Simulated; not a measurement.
**C2HF (fluoroacetylene): HSE06/cc-pVTZ**

What is the vertical ionisation energy of C2HF (fluoroacetylene) at HSE06/cc-pVTZ? 

Program for the calculation: unnamed code.

58 further runs of the same task are left out: 3 that didn't finish, 55 set aside as unsound or not needed.

### 1 The structure to begin with

The species is C2HF (4 atoms), meant as a singlet with charge 0. SMILES: `C#CF`. Geometry: relaxed at PBE0-D4/def2-TZVP.

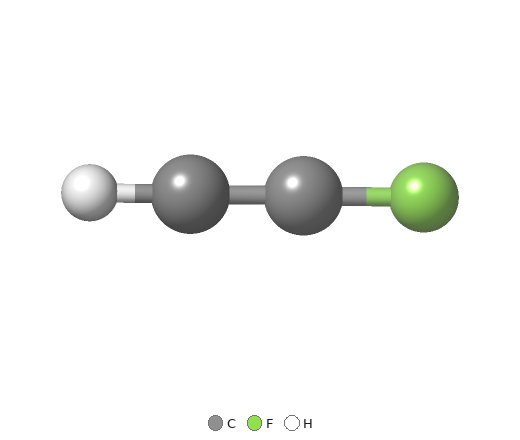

The structure, seen from a chosen angle (carbon grey, fluorine green, hydrogen white).

### 2 The energy at HSE06/cc-pVTZ

The input, input.yaml:

```yaml
crystal:
  periodic: [false, false, false]
  atoms:
    - {symbol: C, position_ang: [-0.361030, 0.453110, -0.290220]}
    - {symbol: C, position_ang: [0.303270, -0.380840, 0.243810]}
    - {symbol: F, position_ang: [1.010600, -1.269010, 0.812300]}
    - {symbol: H, position_ang: [-0.952830, 1.196740, -0.765890]}
basis:
  gaussian: {orbitals: cc-pVTZ}
hamiltonian: {xc: {name: HSE06}}
accuracy: high
output: {orbitals: {seedname: orbitals}}
```

Launch:

```bash
$ dft run input.yaml --threads 1 --pin off --max-ram 3480MiB --events-out events.jsonl --progress --plain --runs-dir runs
```

Log:

```text
Warning: RAYON_NUM_THREADS=1 ignored (pool sized by the plan → 1); use --threads N
Functional definition: HSE06
  name "HSE06"
  parameter a = 0.25
  parameter omega = 0.11/bohr
  exchange = pbe_x - a*pbe_x_sr(omega) + a*exact_x_sr(omega)
  correlation = pbe_c
1550 factors; integrals over basis functions are off by at most 2.5e-9 eV
62 factors; integrals over basis functions are off by at most 1.3e-9 eV
mean field evaluation 1: about -4795.7918 eV, gradient 4.6e1 eV
mean field evaluation 2: about -4790.5367 eV, gradient 6.2e1 eV
mean field evaluation 4: about -4800.3531 eV, gradient 2.3e0 eV
mean field evaluation 8: about -4800.3670 eV, gradient 1.7e-1 eV
mean field evaluation 16: about -4800.3670 eV, gradient 5.8e-7 eV
mean field -4800.36701840 eV, -176.4102341206 hartree, gradient 7.5e-8 eV, S^2 0.000000; 0 other end points of the search recorded, 0 dependent functions left out
reference -4800.36702059 eV, -176.4102342011 hartree; 11, 11 occupied and 93, 93 virtual orbitals, 1550 factors
Total energy: -4800.36702059 eV, -176.4102342011 hartree
```

Wall time 3 s (1 thread of Arm Neoverse V2, shared host); peak memory 0.23 GiB.

### 3 The doublet cation

The input, molecule.yaml:

```yaml
basis:
  gaussian: {orbitals: cc-pVTZ}
crystal:
  periodic: [false, false, false]
  atoms:
    - symbol: C
      position_ang: [-0.361030, 0.453110, -0.290220]
    - symbol: C
      position_ang: [0.303270, -0.380840, 0.243810]
    - symbol: F
      position_ang: [1.010600, -1.269010, 0.812300]
    - symbol: H
      position_ang: [-0.952830, 1.196740, -0.765890]
magnetization: {spin_polarized: true, initial_magnetization: 1}
output: {orbitals: {seedname: orbitals}}
accuracy: high
hamiltonian: {xc: hse06}
total_charge: 1
```

Launch:

```bash
$ dft run molecule.yaml --threads 1 --pin off --max-ram 3480MiB --events-out events.jsonl --progress --plain --runs-dir runs
```

Log (excerpt; [...] marks lines left out):

```text
Warning: RAYON_NUM_THREADS=1 ignored (pool sized by the plan → 1); use --threads N
Functional definition: HSE06
  name "HSE06"
[...]
1550 factors; integrals over basis functions are off by at most 2.5e-9 eV
62 factors; integrals over basis functions are off by at most 1.3e-9 eV
[...]
mean field -4789.21025656 eV, -176.0002306853 hartree, gradient 4.5e-8 eV, S^2 0.752503; 6 other end points of the search recorded, 0 dependent functions left out
reference -4789.21025876 eV, -176.0002307661 hartree; 11, 10 occupied and 93, 94 virtual orbitals, 1550 factors
Total energy: -4789.21025876 eV, -176.0002307661 hartree
```

Run time: 2 min. Hardware: 1 thread of Arm Neoverse V2, shared host; peak memory 0.33 GiB.

### 4 What came out

At HSE06/cc-pVTZ:

| quantity | value |
| --- | --- |
| singlet C2HF: total energy | -176.41023 Eh |
| singlet C2HF: HOMO energy | -7.87 eV |
| singlet C2HF: LUMO energy | 1.13 eV |
| singlet C2HF: HOMO–LUMO gap | 8.99 eV |
| doublet cation: total energy | -176.00023 Eh |
| doublet cation: HOMO energy (highest over α and β) | -16.89 eV |
| doublet cation: LUMO energy (lowest over α and β) | -14.42 eV |
| doublet cation: ⟨S²⟩ | 0.753 |
| vertical ionisation energy (to the doublet cation) | 11.157 eV |

Removing an electron at fixed nuclei costs 11.16 eV (257 kcal/mol). The negative HOMO energy of the first species, 7.87 eV, lies 3.29 eV below that difference.
